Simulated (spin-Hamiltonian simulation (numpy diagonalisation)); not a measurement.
# An aluminium centre: spin levels against field

Levels of a spin Hamiltonian for a spin-1/2 centre with an aluminium nucleus with the field along z. Spin S = 1/2; g = 2.0016; A⊥(²⁷Al) = 181 MHz and A∥(²⁷Al) = 187 MHz.

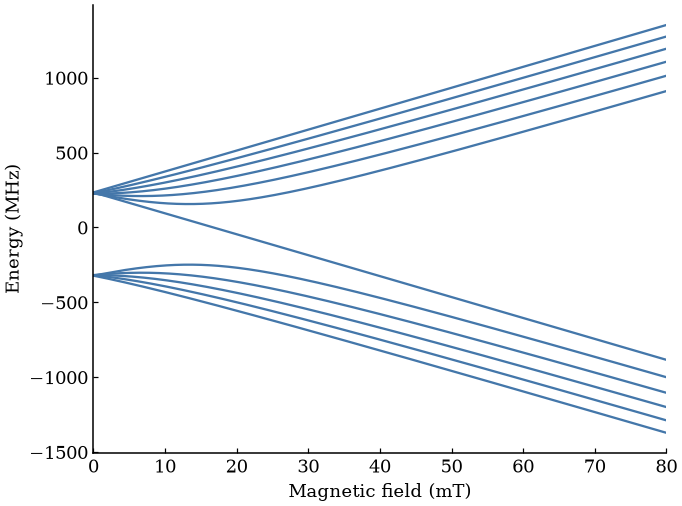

The diagram has 12 levels: 2S + 1 = 2 for the electron spin times 2I + 1 = 6 for the ²⁷Al nucleus. At zero field they fall into seven groups between 0 and 556 MHz above the lowest. The splitting comes from the hyperfine coupling alone. Towards strong fields the slopes approach ±g μ_B/2h = ±14.0 GHz/T.

Values given without a source come from calculations.
